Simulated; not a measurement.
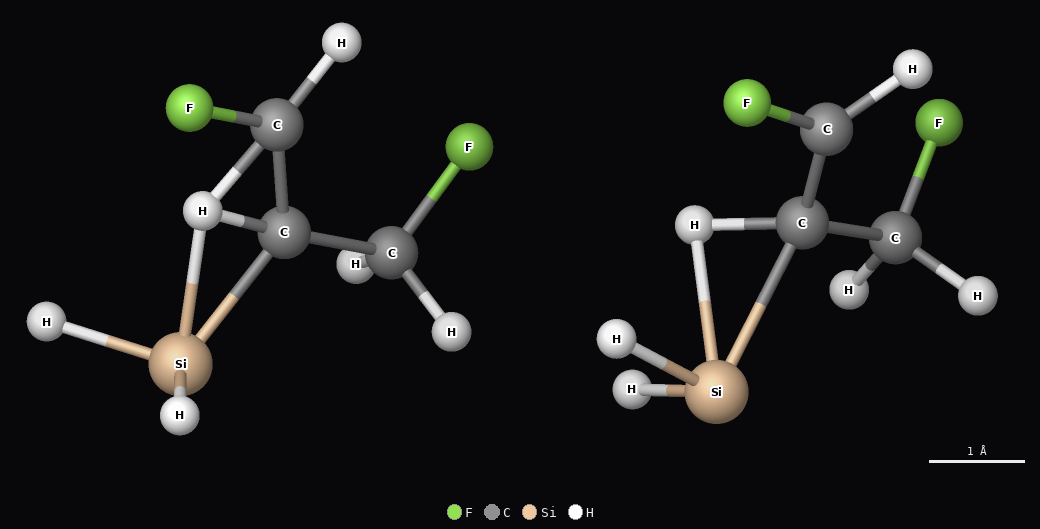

Two geometries of C$_{3}$H$_{6}$F$_{2}$Si, drawn at one scale. One is the start of a relaxation, the other its converged end. The picture is a ball-and-stick view, seen at a tilt.

Level of theory: RKS LDA/def2-SVP. Set-up: no spin polarisation; force threshold 0.02 eV/Å; at most 50 steps.

Which geometry has the lower energy?

The right one is the relaxed one. The run was meant to prepare an end point of a later path (hydrogen shift) calculation, from a guessed geometry; whether the relaxed structure still is that end point isn't judged here. Over 17 accepted moves (18 points after the start) the energy falls by 4.031 eV. The largest force component goes from 5.9 to 0.013 eV/Å. The line search rejected the trial step at point 12 of the run, counted from 0. An H atom moves most after the best rigid fit: 1.19 Å. Largest moves by element: H 1.19 Å, F 0.71 Å, Si 0.54 Å, C 0.44 Å. Among the contacts that change: C–H 1.197 → 2.082 Å, C–Si 1.767 → 2.041 Å, H–Si 1.712 → 1.900 Å, C–H 1.090 → 1.165 Å. Bond angles that change, for instance: C–C–H 173.3° → 117.5°, C–C–H 58.1° → 110.4°, C–Si–H 109.4° → 94.1°.

Run time: the LDA/def2-SVP relaxation behind this (12 atoms in its input) took 12 s on 2 threads of AMD EPYC 9R45 (Zen 5), with a peak memory of 0.17 GiB. The command was `dft run input.yaml --threads 2 --pin off --max-ram 3072MiB --backend cpu --events-out ev --progress --plain --runs-dir out`. The host was shared with other jobs. The program was a development build.
